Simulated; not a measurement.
**The stack of 1T-TiSe2 under Ga2S2, upper layer turned by 180° between two gates**

Aim: charge, voltage and capacitance of the stack of 1T-TiSe2 under Ga2S2, upper layer turned by 180° in a field-effect set-up.

Calculated with an electronic-structure code; plane-wave DFT, PBEsol-D3(BJ), built-in PAW.

## 1. The structure

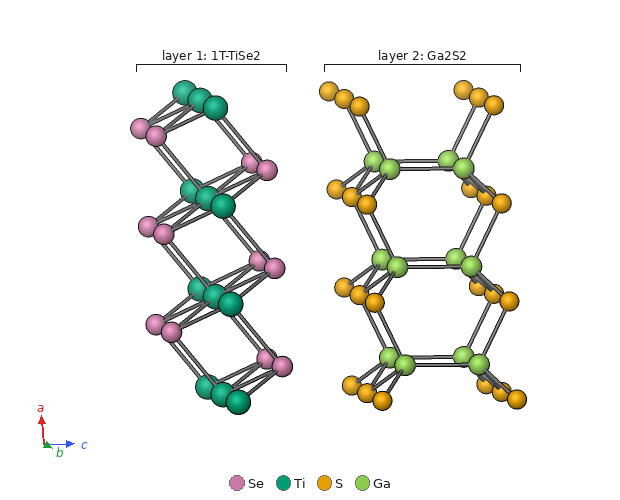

Start, viewed from the side, with the c axis across the page; selenium pink, titanium teal, sulfur orange, gallium green. 3×2×1 cells are drawn. Bonds to atoms that aren't drawn are left out. Some periodic images of atoms are drawn too.

The cell holds 7 atoms: 2 Se, 1 Ti, 2 S and 2 Ga. Cell: a = 3.564 Å, b = 3.564 Å, c = 52.794 Å, α = 90.0°, β = 90.0°, γ = 120.0°. Regions: layer 1: 1T-TiSe2, 3 atoms (2 Se and 1 Ti); layer 2: Ga2S2, 4 atoms (2 S and 2 Ga). Vacuum lies along c.

## 2. Relaxation

The starting cell is a guess, so the in-plane lattice and the atoms are relaxed first, with the slab cut off from its images along the normal.

The input, input.yaml:

```yaml
crystal:
  lattice:
    - [3.564, 0.0, 0.0]
    - [-1.782, 3.0865145391, 0.0]
    - [0.0, 0.0, 52.7936891989]
  atoms:
    - { symbol: Se, position: [0.6666666667, 0.3333333333, 0.396827733] }
    - { symbol: Ti, position: [0.0, 0.0, 0.4290753145] }
    - { symbol: Se, position: [0.3333333333, 0.6666666667, 0.461322896] }
    - { symbol: S, position: [0.0, 0.0, 0.5190949526] }
    - { symbol: Ga, position: [0.3333333333, 0.6666666667, 0.5380247872] }
    - { symbol: Ga, position: [0.3333333333, 0.6666666667, 0.5842424324] }
    - { symbol: S, position: [0.0, 0.0, 0.603172267] }
  periodic: [true, true, false]
kpoints:
  mp_grid: { grid: [12, 12, 1] }
hamiltonian:
  xc: pbesol
  dispersion: d3bj
scf:
  occupations: { method: fermi_dirac, width: 0.05 }
  convergence: { dr2_threshold: 1.0e-09 }
relax:
  f_tol: 0.004
  max_steps: 90
  cell: {}
output:
  write_potential: true
  write_density: true
  volumetric_format: npy
```

On the command line:

```bash
$ dft run input.yaml --threads 4 --pin off --max-ram 12288MiB --backend cpu --events-out ev --progress --plain --runs-dir out
```

Numbers of over 12 decimals in the logs are rounded to 6 here.

Output:

```text
Warning: relax.cell: scf.convergence.dr2_threshold = 1e-9 eV is looser than the 1.60349562701e-10 eV advised for a relaxation that steers and ends on the stress (1e-10 eV for each atom of the cell: 7, times the square of relax.cell.stress_2d_tol = 0.05 N/m over 20.9 Å (the atoms' height at the walk's start and 5 Å past either face), 2.393e-2 GPa, over a crystal's default 0.05). What an SCF threshold leaves in a stress goes as its square root, and in the free energy as the threshold itself, and one threshold admits the most on a small cell: [figures from the program's tests cut] Set scf.convergence.dr2_threshold to 1.60349562701e-10 eV or tighter. [rest of the remark cut]
Engine: dft, aarch64-unknown-linux-gnu
Pseudopotentials: kind: paw
Pseudopotential: Se, paw, valence charge 16, recommended cutoff 420 eV (normal), Se.paw
Pseudopotential: Ti, paw, valence charge 12, recommended cutoff 420 eV (normal), Ti.paw
Pseudopotential: S, paw, valence charge 6, recommended cutoff 420 eV (normal), S.paw
Pseudopotential: Ga, paw, valence charge 13, recommended cutoff 420 eV (normal), Ga.paw
Functional definition: PBEsol
  exchange = pbesol_x
  correlation = pbesol_c
Crystal: 7 atoms, lattice volume = 580.748 Å³
Basis set: ecut = 420 eV, 11211 PW (Γ), exchange–correlation on 48×48×720 points (8 copies of the dense FFT grid, shifted against one another)
Bands: 50, of which v1, the nominal top of the filled ones, is band 41 counted from 1 (40 counted from 0)
Symmetry: 6 space group operations
Space group: P3m1 (ITA 156), of the structure as read, at distance tolerance 8.3e-5 Å
k-points: 19 of 144 (time reversal used)
Non-local potential: Se, projectors of the file, l = 0: 2, l = 1: 2, l = 2: 3, l = 3: 1
Non-local potential: Ti, projectors of the file, l = 0: 3, l = 1: 2, l = 2: 3, l = 3: 1
Non-local potential: S, projectors of the file, l = 0: 2, l = 1: 2, l = 2: 2
Non-local potential: Ga, projectors of the file, l = 0: 2, l = 1: 2, l = 2: 3, l = 3: 1
PAW form: soft (Blöchl's): semilocal exchange-correlation on the pseudo side does not see the compensation charge
PAW frozen core: Se, regenerated for the run's functional, and the local potential with it (the file was generated under x = pbe(κ = 0.804, μ = 0.219515), c = pbe(β = 0.066725))
PAW frozen core: Ti, regenerated for the run's functional, and the local potential with it (the file was generated under x = pbe(κ = 0.804, μ = 0.219515), c = pbe(β = 0.066725))
PAW frozen core: S, regenerated for the run's functional, and the local potential with it (the file was generated under x = pbe(κ = 0.804, μ = 0.219515), c = pbe(β = 0.066725))
PAW frozen core: Ga, regenerated for the run's functional, and the local potential with it (the file was generated under x = pbe(κ = 0.804, μ = 0.219515), c = pbe(β = 0.066725))
PAW one-centre angular grid: Se, 590 points (default); XC on 64 Gauss nodes
PAW one-centre angular grid: Ti, 590 points (default); XC on 64 Gauss nodes
PAW one-centre angular grid: S, 110 points (default); XC on 64 Gauss nodes
PAW one-centre angular grid: Ga, 590 points (default); XC on 64 Gauss nodes
Initial density: superposition of atomic densities (neutral atoms: chi_scale 0, normalization atom), corrected by the library's trained network
Initial wavefunctions: pseudopotential atomic-orbital guess
Functional: x = pbesol(κ = 0.804, μ = 0.123457), c = pbesol(β = 0.046)
SCF iter   1: F=—  HF=-22585.767668 eV  |F-HF|=—  |Δ(HF+E_count)|=         —  Δρ=2.46e-3  dr2=7.79e-2  ethr=1.77e-3  ⟨swp⟩=12.4  Hψ=5024  notcnv=0  defer=10
preconditioner: auto → LDOS  [insulator: Δε(μ)=0.128 eV  Ē_g=11.630 eV  σ=0.050 eV  W_gap=0.55  n_scr=32 (ndim 8)  ℏωp=11.3 eV  f_vac=0.726  D(μ)=0.81/eV (n_scr^D=8)  ε∞_Penn≈1.9  β→1.0]
SCF iter   2: F=—  HF=-22585.860696 eV  |F-HF|=—  |Δ(HF+E_count)|=   9.30e-2  Δρ=4.11e-3  dr2=5.48e-1  ethr=9.50e-5  ⟨swp⟩=4.5  Hψ=2616  notcnv=0  defer=36
SCF iter   3: F=—  HF=-22585.763992 eV  |F-HF|=—  |Δ(HF+E_count)|=   9.67e-2  Δρ=1.24e-3  dr2=8.58e-2  ethr=9.50e-5  ⟨swp⟩=4.8  Hψ=2047  notcnv=0  defer=36
SCF iter   4: F=—  HF=-22585.753001 eV  |F-HF|=—  |Δ(HF+E_count)|=   1.10e-2  Δρ=5.95e-4  dr2=2.48e-2  ethr=9.50e-5  ⟨swp⟩=3.6  Hψ=1590  notcnv=0  defer=35
SCF iter   5: F=—  HF=-22585.749688 eV  |F-HF|=—  |Δ(HF+E_count)|=   3.31e-3  Δρ=1.53e-4  dr2=6.12e-4  ethr=3.02e-5  ⟨swp⟩=2.8  Hψ=1486  notcnv=0  defer=35
SCF iter   6: F=—  HF=-22585.749615 eV  |F-HF|=—  |Δ(HF+E_count)|=   7.31e-5  Δρ=7.33e-5  dr2=1.97e-4  ethr=7.47e-7  ⟨swp⟩=3.0  Hψ=1565  notcnv=0  defer=35
SCF iter   7: F=—  HF=-22585.749613 eV  |F-HF|=—  |Δ(HF+E_count)|=   2.29e-6  Δρ=2.47e-5  dr2=5.94e-6  ethr=2.40e-7  ⟨swp⟩=2.2  Hψ=1122  notcnv=0  defer=35
SCF iter   8: F=—  HF=-22585.749699 eV  |F-HF|=—  |Δ(HF+E_count)|=   8.61e-5  Δρ=1.18e-5  dr2=1.14e-6  ethr=7.25e-9  ⟨swp⟩=2.9  Hψ=1724  notcnv=0  defer=35
SCF iter   9: F=—  HF=-22585.749700 eV  |F-HF|=—  |Δ(HF+E_count)|=   6.21e-7  Δρ=5.29e-6  dr2=3.01e-7  ethr=1.39e-9  ⟨swp⟩=2.7  Hψ=1475  notcnv=0  defer=35
SCF iter  10: F=—  HF=-22585.749700 eV  |F-HF|=—  |Δ(HF+E_count)|=   4.36e-7  Δρ=2.01e-6  dr2=3.27e-8  ethr=3.67e-10  ⟨swp⟩=2.3  Hψ=1264  notcnv=0  defer=35
SCF iter  11: F=—  HF=-22585.749700 eV  |F-HF|=—  |Δ(HF+E_count)|=   1.16e-7  Δρ=8.64e-7  dr2=4.21e-9  ethr=3.99e-11  ⟨swp⟩=2.8  Hψ=1572  notcnv=0  defer=35
SCF iter  12: F=—  HF=-22585.749700 eV  |F-HF|=—  |Δ(HF+E_count)|=   4.43e-8  Δρ=3.84e-7  dr2=1.66e-9  ethr=1.22e-12  ⟨swp⟩=11.2  Hψ=6925  notcnv=0
SCF iter  13: F=—  HF=-22585.749700 eV  |F-HF|=—  |Δ(HF+E_count)|=   1.54e-8  Δρ=2.00e-7  dr2=1.54e-9  ethr=1.22e-12  ⟨swp⟩=10.2  Hψ=6024  notcnv=0
SCF iter  14: F=-22585.749700 eV  HF=-22585.749700 eV  |F-HF|=2.59e-9  |Δ(HF+E_count)|=   2.67e-9  Δρ=1.02e-7  dr2=2.23e-10  ethr=1.22e-12  ⟨swp⟩=7.6  Hψ=5714  notcnv=0
SCF 1 converged in 14 iterations: F = -22585.749700 eV  dr2 = 2.23e-10
  greatest PAW one-centre occupation: 1.000 electrons in one spin orbital (limit 2), on the Se atom at site 2 (counted from 0), in its partial waves of l = 2
relax step   1: F+E_penalty+E_count = -22585.74970019 eV  Δ(F+E_penalty+E_count) = +0.000e0 eV  max|allowed force component| = 1.757e0 eV/Å  Δτ_max = 0.0000 Å  P = -5.578 N/m  Ω = 580.748 Å³  fix = [c, alpha, beta]  reactions: c +0.000 N/m  (14 SCF iters, accepted)
Crystal: 7 atoms, lattice volume = 572.105 Å³
Basis set: ecut = 420 eV, 11091 PW (Γ), exchange–correlation on 48×48×720 points (8 copies of the dense FFT grid, shifted against one another)
Initial density: handed on by an earlier stage of this run
Initial wavefunctions: those handed on with the density
[...]
SCF iter  12: F=-22586.251669 eV  HF=-22586.251669 eV  |F-HF|=3.35e-9  |Δ(HF+E_count)|=   6.82e-9  Δρ=1.85e-7  dr2=3.03e-10  ethr=1.22e-12  ⟨swp⟩=11.2  Hψ=6954  notcnv=0
SCF 3 converged in 12 iterations: F = -22586.251669 eV  dr2 = 3.03e-10
relax step   3: F+E_penalty+E_count = -22586.25166906 eV  Δ(F+E_penalty+E_count) = -4.896e-2 eV  max|allowed force component| = 2.610e-1 eV/Å  Δτ_max = 0.1932 Å  P = -0.099 N/m  Ω = 552.458 Å³  energy of the carried Pulay correction = +1.048e-3 eV  fix = [c, alpha, beta]  reactions: c -0.000 N/m  (12 SCF iters, accepted)
[...]
relax step   4: F+E_penalty+E_count = -22586.25816591 eV  Δ(F+E_penalty+E_count) = -6.497e-3 eV  max|allowed force component| = 1.170e-1 eV/Å  Δτ_max = 0.0278 Å  P = -0.074 N/m  Ω = 554.282 Å³  energy of the carried Pulay correction = +9.793e-4 eV  fix = [c, alpha, beta]  reactions: c -0.000 N/m  (10 SCF iters, accepted)
[...]
relax step   5: F+E_penalty+E_count = -22586.25930435 eV  Δ(F+E_penalty+E_count) = -1.138e-3 eV  max|allowed force component| = 4.289e-3 eV/Å  Δτ_max = 0.0201 Å  P = -0.007 N/m  Ω = 555.176 Å³  energy of the carried Pulay correction = +9.454e-4 eV  fix = [c, alpha, beta]  reactions: c -0.000 N/m  (10 SCF iters, accepted)
[...]
relax step   6: F+E_penalty+E_count = -22586.25930657 eV  Δ(F+E_penalty+E_count) = -2.210e-6 eV  max|allowed force component| = 2.166e-3 eV/Å  Δτ_max = 0.0003 Å  P = +0.001 N/m  Ω = 555.152 Å³  energy of the carried Pulay correction = +9.463e-4 eV  fix = [c, alpha, beta]  reactions: c +0.000 N/m  (6 SCF iters, accepted)
Initial wavefunctions: pseudopotential atomic-orbital guess (no wavefunctions were taken with the density)
iter 1 solved again at ethr=9.50e-7 eV; its pass at ethr=3.10e-3 eV (dr2=7.79e-4 eV) is discarded
SCF iter   1: F=—  HF=-22586.258386 eV  |F-HF|=—  |Δ(HF+E_count)|=         —  Δρ=2.14e-5  dr2=7.17e-7  ethr=9.50e-7  ⟨swp⟩=5.0  Hψ=8576  notcnv=0
eigensolver tolerance schedule: the retry pair's looser diagonalisation over-reported the residual by 1084.60 of it (diagonalisation noise at 0.50 of the residual, at the tolerance the schedule requests for it); recorded, not acted on — ethr = c·dr2/N_el stays at c = 1.0e-1
preconditioner: auto → LDOS  [metal: Δε(μ)=0.048 eV  Ē_g=11.813 eV  σ=0.050 eV  W_gap=0.22  n_scr=32 (ndim 8)  ℏωp=11.6 eV  f_vac=0.731  D(μ)=1.12/eV (n_scr^D=10)  β→1.0]
SCF iter   2: F=—  HF=-22586.258373 eV  |F-HF|=—  |Δ(HF+E_count)|=   1.31e-5  Δρ=1.23e-5  dr2=5.93e-7  ethr=8.75e-10  ⟨swp⟩=4.5  Hψ=2916  notcnv=0
SCF iter   3: F=—  HF=-22586.258373 eV  |F-HF|=—  |Δ(HF+E_count)|=   4.77e-7  Δρ=7.70e-6  dr2=3.19e-7  ethr=7.23e-10  ⟨swp⟩=2.2  Hψ=1717  notcnv=0
SCF iter   4: F=—  HF=-22586.258372 eV  |F-HF|=—  |Δ(HF+E_count)|=   2.04e-7  Δρ=2.11e-6  dr2=6.47e-8  ethr=3.89e-10  ⟨swp⟩=2.8  Hψ=1727  notcnv=0
SCF iter   5: F=—  HF=-22586.258372 eV  |F-HF|=—  |Δ(HF+E_count)|=   1.47e-8  Δρ=8.15e-7  dr2=4.31e-8  ethr=7.89e-11  ⟨swp⟩=3.1  Hψ=1921  notcnv=0
SCF iter   6: F=—  HF=-22586.258372 eV  |F-HF|=—  |Δ(HF+E_count)|=   3.67e-9  Δρ=3.44e-7  dr2=3.83e-9  ethr=5.25e-11  ⟨swp⟩=1.7  Hψ=1059  notcnv=0
SCF iter   7: F=-22586.258372 eV  HF=-22586.258372 eV  |F-HF|=3.82e-10  |Δ(HF+E_count)|=  6.00e-10  Δρ=1.28e-7  dr2=2.27e-10  ethr=1.22e-12  ⟨swp⟩=12.1  Hψ=7779  notcnv=0
SCF 7 converged in 7 iterations: F = -22586.258372 eV  dr2 = 2.27e-10
relax step   7: F+E_penalty+E_count = -22586.25837246 eV  Δ(F+E_penalty+E_count) = +9.341e-4 eV  max|allowed force component| = 2.169e-3 eV/Å  Δτ_max = 0.0000 Å  P = +0.001 N/m  Ω = 555.152 Å³  fix = [c, alpha, beta]  reactions: c +0.000 N/m  stress off target by 9.28e-4 N/m on what of the cell is left free  SCF on the basis re-selected at this cell (its energy is not comparable with the rows above)  (7 SCF iters)
basis re-selected at this cell: Δ(F+E_penalty+E_count) = +9.341e-4 eV, ΔP = +0.000 N/m vs the last step (what re-selecting the basis moved, of the pressure what is left beyond the Pulay correction that the steps carried, after the strain that the cell walked since its last selection, with what the two solves' SCF thresholds leave and, on support functions, any second-order correction that the steps lacked; it is no m [...]
WARN: The output density's exchange-correlation potential varies sharply where the density is thin. Do not read a vacuum level from v_tot or v_xc, or from such a field of the output density. On a cell that repeats whose density bears no net charge and no dipole along the vacuum's axis use v_es (v_loc + v_h of the components); under efield.dipole_correction with no amplitude use v_es + v_field, which holds any externa [...]
SCF converged after 7 iterations
Free energy (F): -22586.258372 eV
Harris-Foulkes:  -22586.258372 eV  (|F-HF|=3.82e-10)
Internal energy: -22586.250066 eV  (E = F + TS)
E sigma→0 (E₀):  -22586.254219 eV
Entropy (-TS):   -0.008307 eV (-1.187 meV/atom)
Fermi energy:    -5.354120 eV
--- Per-component energies (eV) ---
  E_band       = -2191.492874
  E_kinetic    = 956.963963
  E_local      = -527607.029543  (includes V_loc(G=0)·N_el)
  E_nonlocal   = -267.634097
  E_hartree    = 262951.401650
  E_xc         = -634.613967
  E_vxc        = -611.159356  (∫ρ·V_xc dr)
  E_paw        = -9824.479847  (= ΣΔE_a)
  E_vpaw       = -565.435608  (= ΣTr[D̂ρ^β])
  E_aug_tail   = -0.001321  (compensation charges beyond the density's cutoff)
  E_ewald      = 251836.970883
  E_disp       = -1.833925  (pairwise vdW)
  E_core_change = 4.006139  (= ΣΔE_core)
  E_smearing   = -0.008307  (= −TS)
  E_closure    = 0.000000  (closes the sum)
  Σ components = -22586.258372   (vs F -22586.258372, Δ=0.00e0)
--- Forces (eV/Å), atoms counted from 1 ---
  atom   1  Se     0.00000000     0.00000000    -0.00163495
  atom   2  Ti    -0.00000000    -0.00000000     0.00216887
  atom   3  Se    -0.00000000    -0.00000000    -0.00045959
  atom   4  S     -0.00000000    -0.00000000    -0.00043035
  atom   5  Ga     0.00000000     0.00000000     0.00067066
  atom   6  Ga     0.00000000     0.00000000     0.00021340
  atom   7  S     -0.00000000    -0.00000000    -0.00052821
  max |Σ_I F_I| component: 1.59e-7 eV/Å
--- 2D stress c σ (N/m, compression-positive) ---
        0.000928      -0.000000      -0.000000
       -0.000000       0.000928       0.000000
       -0.000000       0.000000       0.000000
  P = ½ c Tr σ = 0.0009 N/m
--- Band table (eV; the first three rows and the last of 19) ---
  k-point 0: bands = [... 37 lower, -6.8161, -6.0320, -4.8189, -4.8189, -4.7410, -4.7410, -4.4362, -3.0589, ... 5 higher]
  k-point 1: bands = [... 37 lower, -6.8241, -5.9566, -5.6748, -5.3377, -4.6731, -4.2639, -4.0983, -2.7005, ... 5 higher]
  k-point 2: bands = [... 37 lower, -6.9587, -6.5972, -5.9264, -5.8321, -4.8061, -3.9058, -3.8208, -2.6054, ... 5 higher]
  k-point 18: bands = [... 37 lower, -8.0583, -7.6956, -7.6127, -7.4466, -4.1002, -3.9759, -3.8133, -3.6935, ... 5 higher]
  the weakly bound empty levels are not read free of the cell's end (no_gap_told)
--- Relaxed structure (6 steps of the walk, 6 accepted, 1 SCFs on fresh bases) ---
  F+E_penalty+E_count = -22586.25837246 eV   max|allowed force component| = 2.169e-3 eV/Å   (the final SCF, on the basis selected at the relaxed cell)
  cell:  # Å, volume = 555.1524 Å³
    - [3.484575, 0.0, 0]
    - [-1.742287, 3.017730, 0]
    - [0, 0, 52.7936891989]
  atoms:
    - { symbol: Se, position: [0.666667, 0.333333, 0.402193] }
    - { symbol: Ti, position: [-4.229421046129526e-17, -4.720335989272343e-17, 0.431416] }
    - { symbol: Se, position: [0.333333, 0.666667, 0.460407] }
    - { symbol: S, position: [-4.2294210461295264e-17, -4.720335989272345e-17, 0.515314] }
    - { symbol: Ga, position: [0.333333, 0.666667, 0.536512] }
    - { symbol: Ga, position: [0.333333, 0.666667, 0.582339] }
    - { symbol: S, position: [-4.229421046129527e-17, -4.7203359892723453e-17, 0.603580] }
```

Run time: 2.1 min. Hardware: 4 threads of Arm Neoverse V2, shared host; peak memory 1.3 GiB; 8.3 min of CPU time.

Step by step:

| step | energy less that of the first step (eV) | largest force component (eV/Å) | volume (Å³) |
| --- | --- | --- | --- |
| 1 | 0.0000 | 1.7571 | 580.75 |
| 2 | -0.4530 | 0.3601 | 572.10 |
| 3 | -0.5020 | 0.2610 | 552.46 |
| 4 | -0.5085 | 0.1170 | 554.28 |
| 5 | -0.5096 | 0.0043 | 555.18 |
| 6 | -0.5096 | 0.0022 | 555.15 |
| 7* | -0.5087 | 0.0022 | 555.15 |

Relaxation steps marked * repeat the geometry before them on a plane-wave basis chosen anew for their cell, so energy and pressure can jump there.

Forces are held to the 6 operations that the run works with; a distortion that breaks them can't arise in this run.

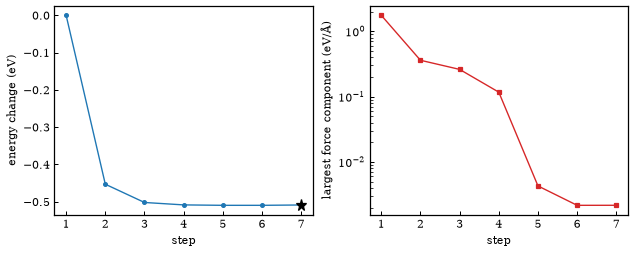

Energy and largest force along the relaxation. Stars mark steps on a basis chosen anew.

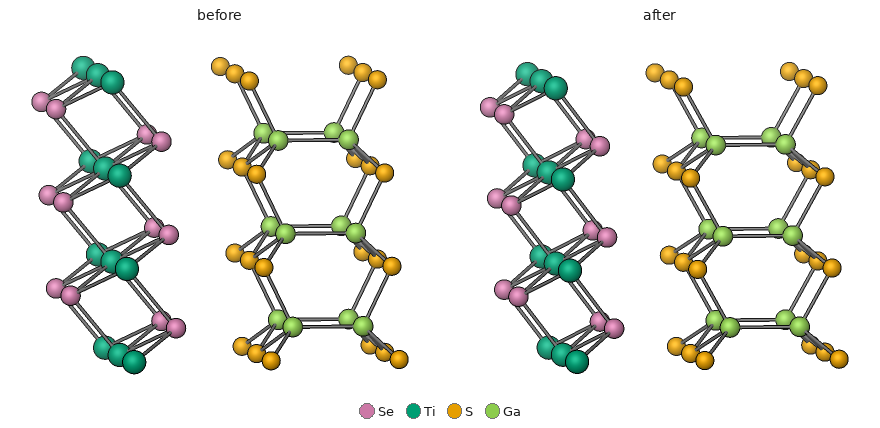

Before and after, at one scale. Bonds to atoms that aren't drawn are left out.

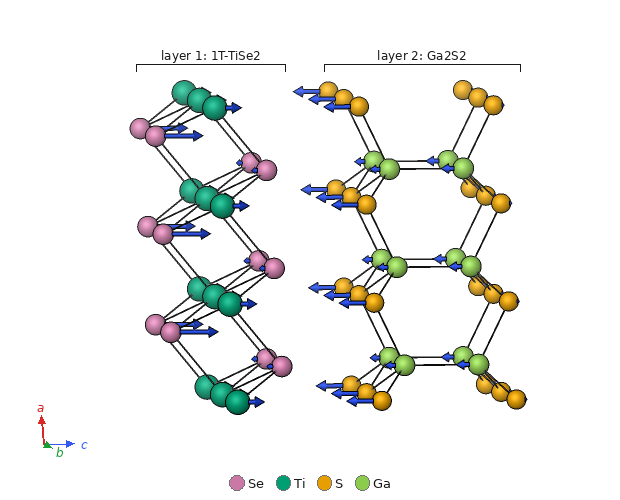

Displacements in the relaxation, exaggerated, measured against the changing cell; the longest in the cell stands for 0.28 Å. Bonds to atoms that aren't drawn are left out. 3×2×1 cells are drawn. Some periodic images of atoms are drawn too.

| cell as run | before | after | change |
| --- | --- | --- | --- |
| a (Å) | 3.564 | 3.485 | -2.2 % |
| b (Å) | 3.564 | 3.485 | -2.2 % |

The atoms that moved most (Å, along periodic axes as changes of fractional coordinates times the final cell, across vacuum about the mean position):

| atom | dx | dy | dz | length |
| --- | --- | --- | --- | --- |
| Se1 | 0.000 | 0.000 | 0.283 | 0.283 |
| S4 | 0.000 | 0.000 | -0.200 | 0.200 |
| Ti2 | 0.000 | 0.000 | 0.124 | 0.124 |
| Ga6 | 0.000 | 0.000 | -0.100 | 0.100 |
| Ga5 | 0.000 | 0.000 | -0.080 | 0.080 |
| Se3 | 0.000 | 0.000 | -0.048 | 0.048 |
| S7 | 0.000 | 0.000 | 0.021 | 0.021 |

Numbers from this step:

- energy at zero smearing: -22586.2542 eV

The lattice constant a goes from 3.564 to 3.485 Å.

[end of part 1 of 3]

[Logs are printed without paths, hosts, clocks, repeated set-up lines and the standing remarks that a program may print on its own settings, such as how far it seeks lower states.]

[Hosts, paths, dates, database ids (printed as entryN), source tags and the programs' standing remarks are cut or masked in the printed files.]

[Maps of the electrostatic potential energy from the program leave out the sawtooth potential of an applied field or a dipole correction, so their vacuum need not be flat; planar profiles and work functions include it.]
